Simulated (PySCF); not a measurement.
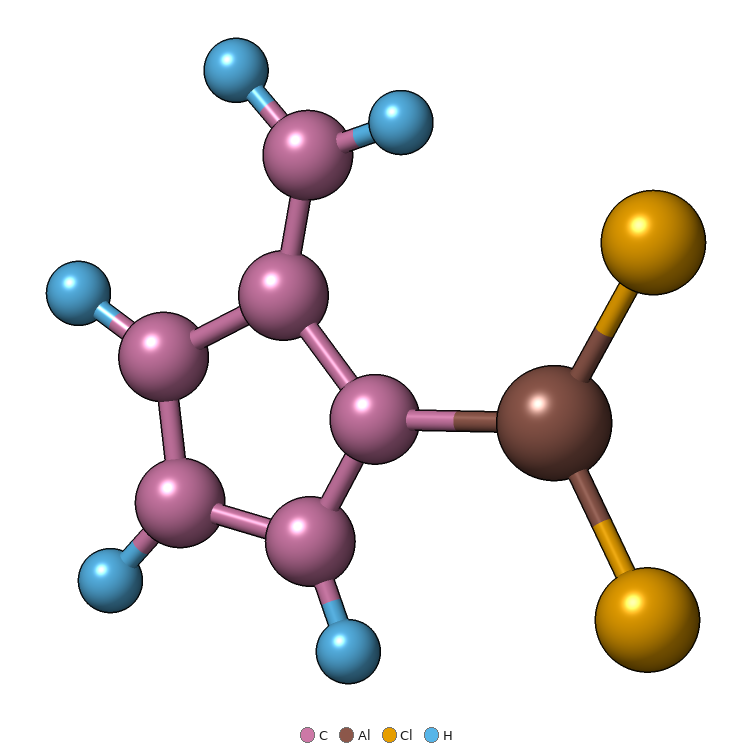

The computed structure is the end point of a GFN2-xTB optimisation. No frequency run is at hand to confirm it as a minimum. Method: CAM-B3LYP/def2-SVPD, gas phase (PySCF 2.14.0). Excitations: vertical, linear response.

Q: Estimate the LUMO energy (Kohn–Sham orbital).

A: −1.32 eV.

Q: Estimate the mean static polarisability.

A: 118.8 bohr³.

Q: What is the dipole moment?

A: 2.32 D.

Q: What is the HOMO energy (Kohn–Sham orbital)?

A: −8.05 eV.

The geometry is semi-empirical. Around Al such bond lengths and angles can be off by a tenth of an ångström or more and by several degrees, and values that hang on the shape move with them.

Time and hardware: the TDDFT CAM-B3LYP/def2-SVPD run behind this (14 atoms in its input) took 84 s on one thread of Arm Neoverse V1, with a peak memory of 1.1 GiB. The host was shared, so the time is rough.
